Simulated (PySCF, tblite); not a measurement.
# Ge2H6S: metal-cation adducts

What do calculations give for the metal-cation adducts of Ge2H6S (`[GeH3][S][GeH3]`)?

Computed with tblite 0.8.0 and PySCF 2.14.0 and routines of our own; the level stands in each step. Atoms count from 0.

## 1. The starting structure

9 atoms, charge 0, multiplicity 1; geometry from: start built from the parent or by distance geometry.

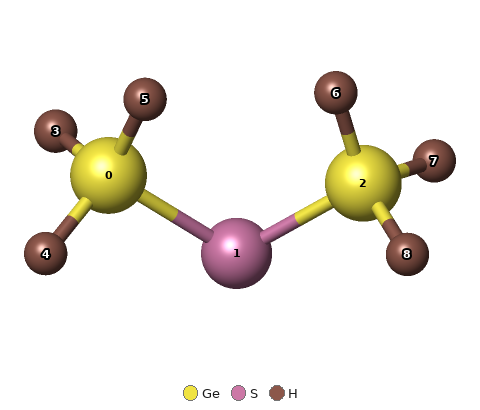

The starting geometry (germanium yellow, sulfur pink, hydrogen brown).

## 2. Relaxing the molecule with GFN2-xTB

What the job is given:

```
{"job": {"kind": "relax", "xc": "GFN2-xTB", "basis": "xTB"}, "charge": 0, "multiplicity": 1}
Ge     1.774200    -0.179100     0.077700
S      0.090500     0.644000    -1.204700
Ge    -1.738000     0.189700    -0.052000
H      2.453700    -1.222200    -0.799200
H      2.730100     0.992500     0.327700
H      1.185900    -0.760000     1.408900
H     -1.457700    -0.739700     1.121700
H     -2.744500    -0.429100    -1.051000
H     -2.267000     1.515900     0.547900
```

The run is started by

```sh
$ OMP_NUM_THREADS=1 python redox_run.py task.json out
```

One launch serves the whole session: the jobs run in the order shown.

The log of the run:

```text
step      E/eV     max force
  0    -277.22185    0.746
  1    -277.25258    0.642
  2    -277.31190    0.489
  3    -277.31886    0.297
  4    -277.32678    0.116
  5    -277.32833    0.128
  6    -277.33057    0.130
  7    -277.33262    0.098
  8    -277.33379    0.047
  9    -277.33410    0.038
 10    -277.33420    0.034
 11    -277.33431    0.036
 12    -277.33450    0.050
 13    -277.33474    0.069
 14    -277.33497    0.056
 15    -277.33510    0.025
 16    -277.33516    0.024
 17    -277.33524    0.032
 18    -277.33539    0.057
 19    -277.33560    0.070
 20    -277.33582    0.053
 21    -277.33594    0.024
 22    -277.33599    0.019
 23    -277.33604    0.023
 24    -277.33614    0.035
 25    -277.33628    0.043
 26    -277.33646    0.045
 27    -277.33662    0.033
 28    -277.33673    0.035
 29    -277.33682    0.029
 30    -277.33688    0.017
 31    -277.33692    0.017
 32    -277.33695    0.020
 33    -277.33700    0.025
 34    -277.33711    0.037
 35    -277.33737    0.054
 36    -277.33792    0.080
 37    -277.33883    0.119
 38    -277.33968    0.136
 39    -277.34075    0.107
 40    -277.34204    0.167
 41    -277.34474    0.266
 42    -277.34392    0.368
 43    -277.35179    0.237
 44    -277.35526    0.142
 45    -277.35791    0.116
 46    -277.35856    0.099
 47    -277.36011    0.093
 48    -277.36498    0.150
 49    -277.36953    0.238
 50    -277.37226    0.181
 51    -277.37479    0.091
 52    -277.37559    0.064
 53    -277.37607    0.062
 54    -277.37658    0.061
 55    -277.37803    0.085
 56    -277.37864    0.091
 57    -277.37949    0.067
 58    -277.37988    0.044
 59    -277.38006    0.031
 60    -277.38016    0.032
 61    -277.38027    0.034
 62    -277.38042    0.034
 63    -277.38058    0.041
 64    -277.38076    0.041
 65    -277.38094    0.028
 66    -277.38110    0.022
 67    -277.38119    0.022
 68    -277.38125    0.028
 69    -277.38132    0.027
 70    -277.38144    0.030
 71    -277.38163    0.030
 72    -277.38185    0.045
 73    -277.38210    0.056
 74    -277.38241    0.062
 75    -277.38276    0.050
 76    -277.38312    0.050
 77    -277.38352    0.056
 78    -277.38415    0.071
 79    -277.38529    0.108
 80    -277.38720    0.143
 81    -277.38972    0.133
 82    -277.39184    0.104
 83    -277.38988    0.211
 84    -277.39339    0.071
 85    -277.39331    0.081
 86    -277.39400    0.039
 87    -277.39422    0.027
 88    -277.39438    0.024
 89    -277.39447    0.023
 90    -277.39463    0.020
 91    -277.39486    0.020
 92    -277.39508    0.015
 93    -277.39521    0.023
 94    -277.39532    0.028
 95    -277.39541    0.026
 96    -277.39545    0.015
 97    -277.39548    0.010
 98    -277.39549    0.008
```

Relaxation path: (not every step is listed)

| step | energy from step 0 (eV) | largest force (eV/Å) |
| --- | --- | --- |
| 0 | 0.0000 | 0.7459 |
| 1 | -0.0307 | 0.6419 |
| 2 | -0.0900 | 0.4887 |
| 3 | -0.0970 | 0.2975 |
| 4 | -0.1049 | 0.1164 |
| 5 | -0.1065 | 0.1279 |
| 6 | -0.1087 | 0.1304 |
| 7 | -0.1108 | 0.0983 |
| 8 | -0.1119 | 0.0468 |
| 16 | -0.1133 | 0.0242 |
| 24 | -0.1143 | 0.0348 |
| 32 | -0.1151 | 0.0199 |
| 40 | -0.1202 | 0.1668 |
| 48 | -0.1431 | 0.1501 |
| 56 | -0.1568 | 0.0908 |
| 64 | -0.1589 | 0.0411 |
| 72 | -0.1600 | 0.0447 |
| 80 | -0.1653 | 0.1429 |
| 88 | -0.1725 | 0.0239 |
| 93 | -0.1734 | 0.0229 |
| 94 | -0.1735 | 0.0285 |
| 95 | -0.1736 | 0.0262 |
| 96 | -0.1736 | 0.0154 |
| 97 | -0.1736 | 0.0104 |
| 98 | -0.1736 | 0.0077 |

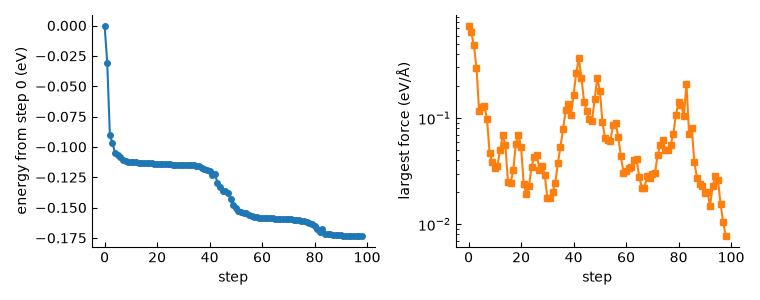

Energy and force, step by step.

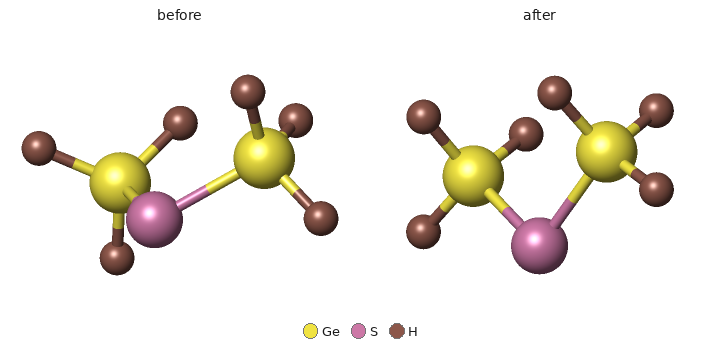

Before and after, at one scale.

Distances of close pairs at the start and the end, largest changes first:

| bond | before (Å) | after (Å) | change (Å) |
| --- | --- | --- | --- |
| Ge0–S1 | 2.271 | 2.205 | -0.065 |
| Ge0–H5 | 1.567 | 1.504 | -0.063 |
| Ge2–H7 | 1.547 | 1.496 | -0.052 |
| Ge2–H8 | 1.549 | 1.504 | -0.045 |
| Ge0–H4 | 1.533 | 1.503 | -0.029 |
| Ge0–H3 | 1.523 | 1.496 | -0.027 |
| Ge2–H6 | 1.523 | 1.504 | -0.019 |
| S1–Ge2 | 2.209 | 2.206 | -0.003 |

The next job starts from the end point, and lists it.

## 3. Harmonic vibrations with GFN2-xTB

What the job is given:

```
{"job": {"kind": "ir", "xc": "GFN2-xTB", "basis": "xTB"}, "charge": 0, "multiplicity": 1}
Ge     1.661871    -0.222482     0.062283
S      0.011345    -0.409570    -1.388454
Ge    -1.653722     0.198027    -0.075725
H      2.905726    -0.613182    -0.671371
H      1.790342     1.185245     0.573974
H      1.455522    -1.128337     1.244523
H     -1.785774    -0.718400     1.109249
H     -2.889004     0.121052    -0.915420
H     -1.469182     1.599633     0.437822
```

The log of the run:

```text
mode    cm-1     km/mol
  1      81.3      0.01
  2      81.8      0.01
  3      85.5      0.00
  4     372.0      5.48
  5     387.8     45.44
  6     483.2      0.06
  7     495.9    106.49
  8     496.9    103.70
  9     539.0     72.84
 10     740.0    766.76
 11     764.3    294.49
 12     813.5      1.20
 13     819.5    242.75
 14     833.0     59.77
 15     844.9    244.05
 16    1914.2     62.46
 17    1917.7    126.97
 18    1980.9      6.81
 19    1998.5    848.17
 20    2043.3    367.73
 21    2056.2    411.57
ZPE 118.127  H(298)-E 139.397  G(298)-E 34.560 kJ/mol  S 351.62 J/(mol K)
```

Which atoms move in the most intense modes:

| cm⁻¹ | km/mol | atoms |
| --- | --- | --- |
| 740 | 766.8 | H5 17 %, H4 16 %, H3 16 %, H8 16 % |
| 764 | 294.5 | H7 22 %, H3 22 %, H8 14 %, H6 14 % |
| 820 | 242.8 | H7 32 %, H3 24 %, H8 13 %, H6 11 % |
| 845 | 244.1 | H4 24 %, H5 23 %, H6 23 %, H8 22 % |
| 1918 | 127.0 | H5 37 %, H4 35 %, H3 14 % |
| 1998 | 848.2 | H4 29 %, H5 28 %, H6 21 %, H8 20 % |
| 2043 | 367.7 | H3 49 %, H7 37 % |
| 2056 | 411.6 | H7 48 %, H3 34 % |

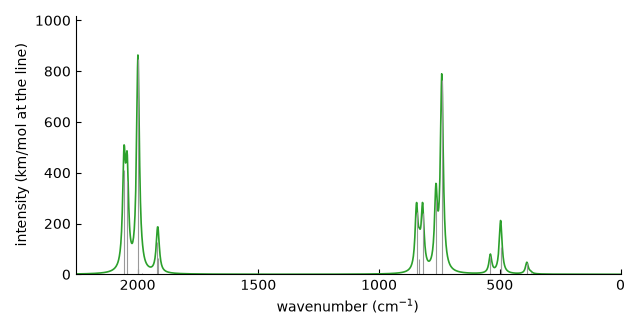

The infrared spectrum from these modes, unscaled. Lines are broadened to a width of 14 cm⁻¹ (Lorentzian).

## 4. Relaxing the molecule at PBE0-D3(BJ)/def2-SVP

The job, as its differences from that of step 3:

```diff
@@ -1,2 +1,2 @@
-{"job": {"kind": "ir", "xc": "GFN2-xTB", "basis": "xTB"}, "charge": 0, "multiplicity": 1}
+{"job": {"xc": "PBE0", "basis": "def2-SVP", "d3": "d3bj", "grid": 1, "kind": "geom"}, "charge": 0, "multiplicity": 1}
 Ge     1.661871    -0.222482     0.062283
```

The log of the run:

```text
step   0  E = -4554.51956659  max force = 0.013336
step   1  E = -4554.52267411  max force = 0.004432
step   2  E = -4554.52305497  max force = 0.000346
step   3  E = -4554.52305514  max force = 0.000116
optimisation converged
```

Run time: 22 s. Hardware: 1 thread of Arm Neoverse V2, shared host.

Step by step:

| step | energy from step 0 (eV) | largest force component (eV/Å) |
| --- | --- | --- |
| 0 | 0.0000 | 0.6858 |
| 1 | -0.0846 | 0.2279 |
| 2 | -0.0949 | 0.0178 |
| 3 | -0.0949 | 0.0060 |

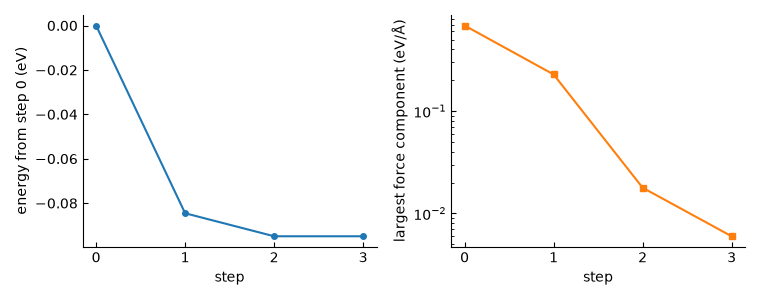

Energy and largest force along the relaxation.

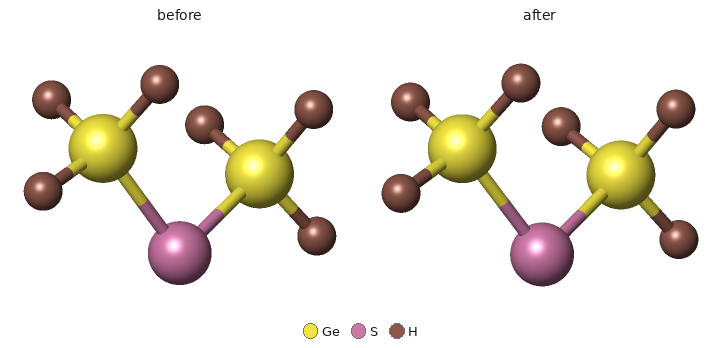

The geometry before (left) and after (right).

Close pairs (by a distance rule), those that changed most:

| bond | before (Å) | after (Å) | change (Å) |
| --- | --- | --- | --- |
| Ge2–H7 | 1.496 | 1.535 | +0.039 |
| Ge0–H3 | 1.496 | 1.535 | +0.039 |
| Ge0–H4 | 1.503 | 1.540 | +0.036 |
| Ge0–H5 | 1.504 | 1.540 | +0.036 |
| Ge2–H6 | 1.504 | 1.540 | +0.036 |
| Ge2–H8 | 1.504 | 1.540 | +0.036 |
| S1–Ge2 | 2.206 | 2.231 | +0.025 |
| Ge0–S1 | 2.205 | 2.231 | +0.025 |

The next job starts from the end point, and lists it.

| at the end point | value |
| --- | --- |
| rotational constants (GHz, main isotopes) | 7.446, 1.103, 0.985 |
| dipole moment (D) | 1.40 |

## 5. Single point (Ge₂H₆S): wB97X-D3(BJ)/def2-TZVP

Geometry: PBE0-D3(BJ)/def2-SVP.

What the job is given:

```
{"job": {"kind": "sp", "xc": "wB97X", "basis": "def2-TZVP", "d3": "d3bj", "grid": 2}, "charge": 0, "multiplicity": 1}
Ge     1.680254    -0.224164     0.073759
S      0.021166    -0.362589    -1.410977
Ge    -1.673093     0.205609    -0.075365
H      2.950261    -0.628140    -0.687678
H      1.796298     1.217658     0.601569
H      1.420458    -1.182444     1.250895
H     -1.759120    -0.769228     1.113670
H     -2.934598     0.114558    -0.945002
H     -1.474003     1.639591     0.448928
```

The log of the run:

```text
coarse grid: 35984 points
cycle   1  E = -4555.7025181198  dE = -1.304e+00  |g| = 9.075e-01  |ddm| = 2.256e+00
cycle   2  E = -4555.7169064930  dE = -1.439e-02  |g| = 9.538e-01  |ddm| = 8.066e-01
cycle   3  E = -4555.7890858359  dE = -7.218e-02  |g| = 2.984e-02  |ddm| = 3.749e-01
cycle   4  E = -4555.7894457416  dE = -3.599e-04  |g| = 1.418e-02  |ddm| = 4.926e-02
cycle   5  E = -4555.7895162520  dE = -7.051e-05  |g| = 4.304e-03  |ddm| = 1.754e-02
cycle   6  E = -4555.7895219666  dE = -5.715e-06  |g| = 7.784e-04  |ddm| = 5.539e-03
final grid: 70056 points
cycle   7  E = -4555.7894932181  dE = -4.773e-07  |g| = 4.353e-04  |ddm| = 1.770e-03
cycle   8  E = -4555.7894933005  dE = -8.243e-08  |g| = 2.785e-04  |ddm| = 7.593e-04
cycle   9  E = -4555.7894933182  dE = -1.768e-08  |g| = 8.183e-05  |ddm| = 2.602e-04
cycle  10  E = -4555.7894933243  dE = -6.053e-09  |g| = 3.691e-05  |ddm| = 2.608e-04
converged SCF energy = -4555.7894933243
```

Run time: 13 s. Hardware: 1 thread of Arm Neoverse V2, shared host; peak memory 0.7 GiB.

## 6. Optimising the geometry with GFN2-xTB

This step treats CuGe2H6S+, `[GeH3][S][GeH3].[Cu+]`.

What the job is given:

```
{"job": {"kind": "relax", "xc": "GFN2-xTB", "basis": "xTB"}, "charge": 1, "multiplicity": 1}
Ge     1.696500    -0.230300     0.068500
S      0.010400    -0.353900    -1.434000
Ge    -1.655600     0.198000    -0.072200
H      2.947800    -0.613500    -0.708300
H      1.793100     1.213800     0.612900
H      1.409500    -1.184200     1.242100
H     -1.758700    -0.763400     1.102700
H     -2.923200     0.123600    -0.940000
H     -1.465000     1.632800     0.447700
Cu     0.013000    -1.417300    -3.660900
```

The log of the run:

```text
step      E/eV     max force
  0    -371.11765    1.311
  1    -371.17906    0.825
  2    -371.25411    0.700
  3    -371.26838    0.659
  4    -371.33758    0.640
  5    -371.37495    0.645
  6    -371.41041    0.424
  7    -371.41844    0.342
  8    -371.42639    0.333
  9    -371.43734    0.380
 10    -371.44891    0.405
 11    -371.46102    0.337
 12    -371.47221    0.292
 13    -371.48640    0.472
 14    -371.50472    0.636
 15    -371.52573    0.570
 16    -371.54333    0.364
 17    -371.55832    0.383
 18    -371.57296    0.449
 19    -371.59002    0.504
 20    -371.60888    0.422
 21    -371.62116    0.278
 22    -371.62724    0.283
 23    -371.63520    0.410
 24    -371.64665    0.389
 25    -371.66093    0.141
 26    -371.66235    0.079
 27    -371.66287    0.052
 28    -371.66307    0.049
 29    -371.66355    0.054
 30    -371.66394    0.058
 31    -371.66431    0.044
 32    -371.66447    0.025
 33    -371.66454    0.022
 34    -371.66460    0.025
 35    -371.66472    0.035
 36    -371.66498    0.056
 37    -371.66548    0.077
 38    -371.66617    0.080
 39    -371.66680    0.065
 40    -371.66713    0.040
 41    -371.66726    0.035
 42    -371.66737    0.031
 43    -371.66750    0.031
 44    -371.66765    0.042
 45    -371.66781    0.045
 46    -371.66800    0.040
 47    -371.66823    0.037
 48    -371.66843    0.037
 49    -371.66856    0.033
 50    -371.66862    0.022
 51    -371.66864    0.012
 52    -371.66866    0.012
 53    -371.66869    0.015
 54    -371.66873    0.019
 55    -371.66878    0.022
 56    -371.66884    0.019
 57    -371.66888    0.016
 58    -371.66891    0.017
 59    -371.66895    0.021
 60    -371.66904    0.034
 61    -371.66922    0.049
 62    -371.66954    0.062
 63    -371.66988    0.052
 64    -371.67007    0.025
 65    -371.67011    0.010
 66    -371.67013    0.011
 67    -371.67015    0.011
 68    -371.67017    0.011
 69    -371.67020    0.011
 70    -371.67021    0.007
```

Step by step: (not every step is listed)

| step | energy from step 0 (eV) | largest force (eV/Å) |
| --- | --- | --- |
| 0 | 0.0000 | 1.3111 |
| 1 | -0.0614 | 0.8255 |
| 2 | -0.1365 | 0.6998 |
| 3 | -0.1507 | 0.6593 |
| 4 | -0.2199 | 0.6396 |
| 5 | -0.2573 | 0.6452 |
| 6 | -0.2928 | 0.4242 |
| 7 | -0.3008 | 0.3418 |
| 8 | -0.3087 | 0.3334 |
| 13 | -0.3687 | 0.4719 |
| 18 | -0.4553 | 0.4491 |
| 23 | -0.5175 | 0.4102 |
| 28 | -0.5454 | 0.0493 |
| 33 | -0.5469 | 0.0223 |
| 38 | -0.5485 | 0.0802 |
| 43 | -0.5498 | 0.0308 |
| 48 | -0.5508 | 0.0367 |
| 53 | -0.5510 | 0.0148 |
| 58 | -0.5513 | 0.0167 |
| 63 | -0.5522 | 0.0524 |
| 65 | -0.5525 | 0.0104 |
| 66 | -0.5525 | 0.0114 |
| 67 | -0.5525 | 0.0109 |
| 68 | -0.5525 | 0.0112 |
| 69 | -0.5525 | 0.0107 |
| 70 | -0.5526 | 0.0066 |

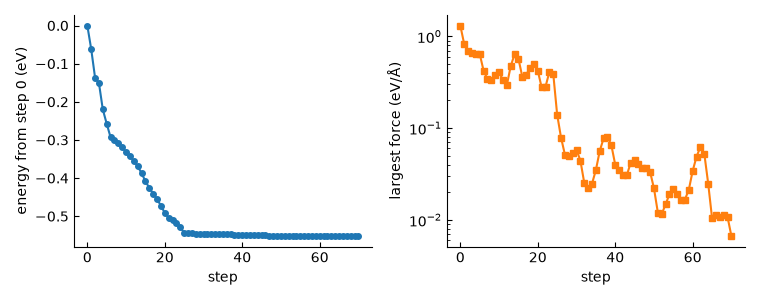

Energy and largest force along the relaxation.

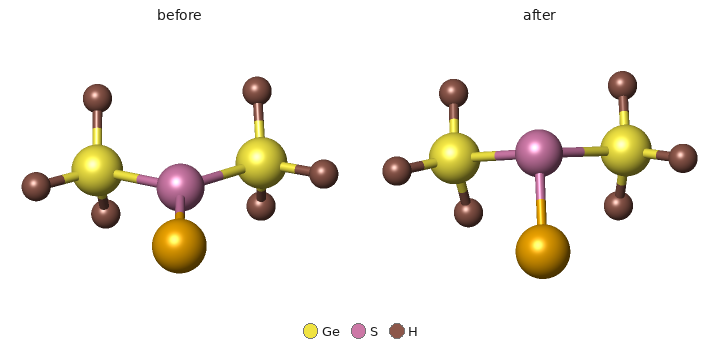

The geometry before (left) and after (right).

Distances of close pairs at the start and the end, largest changes first:

| bond | before (Å) | after (Å) | change (Å) |
| --- | --- | --- | --- |
| S1–Cu9 | 2.468 | 2.191 | -0.277 |
| S1–Ge2 | 2.221 | 2.286 | +0.065 |
| Ge0–H4 | 1.546 | 1.495 | -0.051 |
| Ge2–H7 | 1.538 | 1.494 | -0.044 |
| Ge2–H8 | 1.538 | 1.495 | -0.043 |
| Ge0–H5 | 1.539 | 1.502 | -0.037 |
| Ge0–H3 | 1.522 | 1.494 | -0.028 |
| Ge0–S1 | 2.262 | 2.286 | +0.025 |

The final coordinates are the input of the step that follows.

## 7. Harmonic vibrations with GFN2-xTB

What the job is given:

```
{"job": {"kind": "ir", "xc": "GFN2-xTB", "basis": "xTB"}, "charge": 1, "multiplicity": 1}
Ge     1.767630    -0.180694    -0.018653
S      0.098194     0.155462    -1.544295
Ge    -1.728338     0.266636    -0.174307
H      2.959038    -0.481657    -0.868215
H      1.870823     1.104748     0.737677
H      1.365190    -1.329813     0.860660
H     -1.695753    -0.936336     0.724361
H     -2.879313     0.257499    -1.126800
H     -1.576052     1.547655     0.581304
Cu    -0.113653    -1.797923    -2.513170
```

The log of the run:

```text
mode    cm-1     km/mol
  1      53.8      0.88
  2      57.5      1.02
  3      77.8      0.50
  4      93.5      0.02
  5     103.1      0.28
  6     249.7      3.45
  7     329.5     21.04
  8     342.5     72.56
  9     481.7     42.89
 10     497.7     18.19
 11     501.9    109.58
 12     524.0     84.37
 13     707.2    423.13
 14     722.0    194.02
 15     781.9      0.51
 16     792.1    196.58
 17     798.2     52.09
 18     803.4    128.68
 19    1954.7      2.24
 20    1956.7     80.25
 21    2049.7     69.52
 22    2058.6    403.89
 23    2079.7    130.76
 24    2090.3    339.29
ZPE 120.266  H(298)-E 147.439  G(298)-E 25.015 kJ/mol  S 410.61 J/(mol K)
```

Which atoms move in the most intense modes:

| cm⁻¹ | km/mol | atoms |
| --- | --- | --- |
| 502 | 109.6 | H6 27 %, H5 22 %, H8 19 %, H4 15 % |
| 707 | 423.1 | H8 18 %, H4 17 %, H6 16 %, H5 16 % |
| 722 | 194.0 | H3 20 %, H7 19 %, H4 16 %, H8 15 % |
| 792 | 196.6 | H3 27 %, H7 26 %, H6 17 %, H5 15 % |
| 803 | 128.7 | H4 29 %, H8 25 %, H5 19 %, H6 16 % |
| 2059 | 403.9 | H4 23 %, H8 21 %, H5 19 %, H6 18 % |
| 2080 | 130.8 | H7 33 %, H3 30 %, H8 19 %, H4 16 % |
| 2090 | 339.3 | H3 33 %, H7 29 %, H4 19 %, H8 17 % |

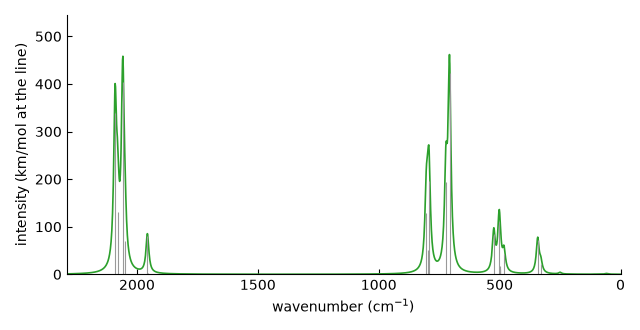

The infrared spectrum from these modes, unscaled. Lines are broadened to a width of 14 cm⁻¹ (Lorentzian).

## 8. Geometry optimisation at PBE0-D3(BJ)/def2-SVP

This step treats CuGe2H6S+, `[GeH3][S][GeH3].[Cu+]`.

The job, as its differences from that of step 7:

```diff
@@ -1,2 +1,2 @@
-{"job": {"kind": "ir", "xc": "GFN2-xTB", "basis": "xTB"}, "charge": 1, "multiplicity": 1}
+{"job": {"xc": "PBE0", "basis": "def2-SVP", "d3": "d3bj", "grid": 1, "kind": "geom"}, "charge": 1, "multiplicity": 1}
 Ge     1.767630    -0.180694    -0.018653
```

The log of the run:

```text
step   0  E = -6194.33705363  max force = 0.011609
step   1  E = -6194.33945054  max force = 0.003415
step   2  E = -6194.33974405  max force = 0.000294
step   3  E = -6194.33974814  max force = 0.000095
optimisation converged
```

Run time: 52 s. Hardware: 1 thread of Arm Neoverse V2, shared host; peak memory 0.75 GiB.

Along the way:

| step | energy from step 0 (eV) | largest force component (eV/Å) |
| --- | --- | --- |
| 0 | 0.0000 | 0.5970 |
| 1 | -0.0652 | 0.1756 |
| 2 | -0.0732 | 0.0151 |
| 3 | -0.0733 | 0.0049 |

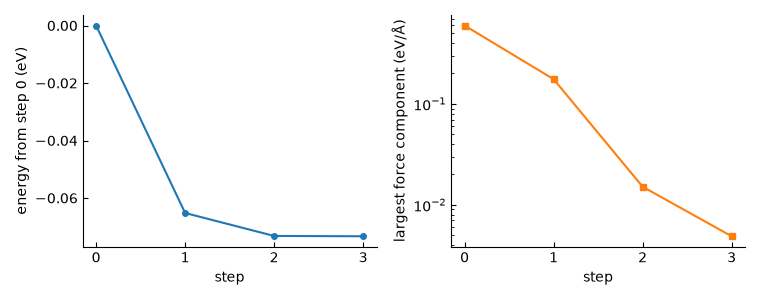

Energy and largest force along the relaxation.

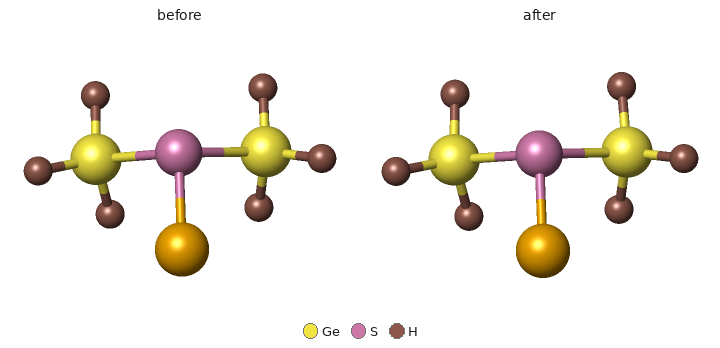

The geometry before (left) and after (right).

Close pairs (by a distance rule), those that changed most:

| bond | before (Å) | after (Å) | change (Å) |
| --- | --- | --- | --- |
| Ge0–H3 | 1.494 | 1.527 | +0.034 |
| Ge2–H7 | 1.494 | 1.528 | +0.034 |
| Ge0–H4 | 1.495 | 1.528 | +0.033 |
| Ge2–H8 | 1.495 | 1.528 | +0.033 |
| Ge0–H5 | 1.502 | 1.531 | +0.030 |
| Ge2–H6 | 1.502 | 1.531 | +0.029 |
| Ge0–S1 | 2.286 | 2.310 | +0.023 |
| S1–Ge2 | 2.286 | 2.309 | +0.023 |

The next job starts from the end point, and lists it.

| at the end point | value |
| --- | --- |
| point group (found at 0.08 Å tolerance) | Cs |
| rotational constants (GHz, main isotopes) | 1.108, 0.941, 0.544 |

[end of part 1 of 2]
